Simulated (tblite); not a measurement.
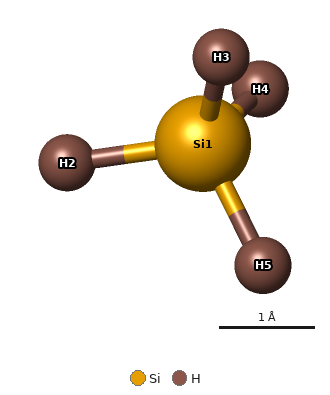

*The structure (ball-and-stick view, seen at a tilt; atoms are numbered from 1 in the order of the input).*

Bond lengths as drawn: H–Si 1.46 Å.

## SiH4: frequency calculation

The run: frequency calculation of SiH4 (silane). Method and program: GFN2-xTB harmonic vibrations, gas phase (tblite 0.8.0).

The input
```
{"job": {"kind": "ir", "xc": "GFN2-xTB", "basis": "xTB"}, "charge": 0, "multiplicity": 1}
Si     0.003497     0.001148    -0.006926
H     -0.180222     1.203474    -0.815741
H     -0.716466     0.149267     1.255352
H      1.426005    -0.191517     0.263611
H     -0.515570    -1.156667    -0.730666
```

The first line tells a small driver script what to run in tblite; the rest is the geometry in Å.

Launched with:
```bash
OMP_NUM_THREADS=1 python <driver script> task.json out
```

Log
```
mode    cm-1     km/mol
  1     791.8    390.98
  2     791.8    390.96
  3     792.0    390.85
  4     803.5      0.02
  5     803.8      0.01
  6    2293.4    398.16
  7    2293.6    323.52
  8    2294.0    350.08
  9    2294.5    123.48
ZPE 78.704  H(298)-E 89.664  G(298)-E 28.206 kJ/mol  S 206.13 J/(mol K)
```

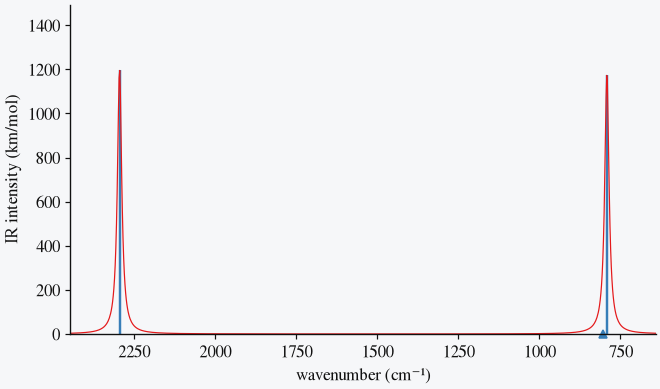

*Harmonic infrared spectrum, unscaled: sticks (degenerate modes added up, dark ones marked on the axis) with a Lorentzian envelope of 16 cm⁻¹ full width, scaled to the tallest stick.*

9 modes from 792 to 2294 cm⁻¹, none imaginary. The strongest line is at 2294 cm⁻¹ (1195 km/mol). All modes, in cm⁻¹ (km/mol): 792 (391), 792 (391), 792 (391), 804 (0.0), 804 (0.0), 2293 (398), 2294 (324), 2294 (350), 2294 (123).

Key numbers

```json
{"quantity": "outcome", "value": "converged"}
{"quantity": "total energy", "value": "−102.4207 eV"}
{"quantity": "zero-point energy", "value": "18.8110 kcal/mol"}
{"quantity": "hardware", "value": "1 CPU thread, shared host"}
{"quantity": "peak memory", "value": "0.19 GiB"}
```

The GFN2-xTB harmonic vibrations run behind this (5 atoms in its input) took 0.07 s of wall time on one thread of Arm Neoverse V1. The machine was shared with other jobs, which can slow a run.
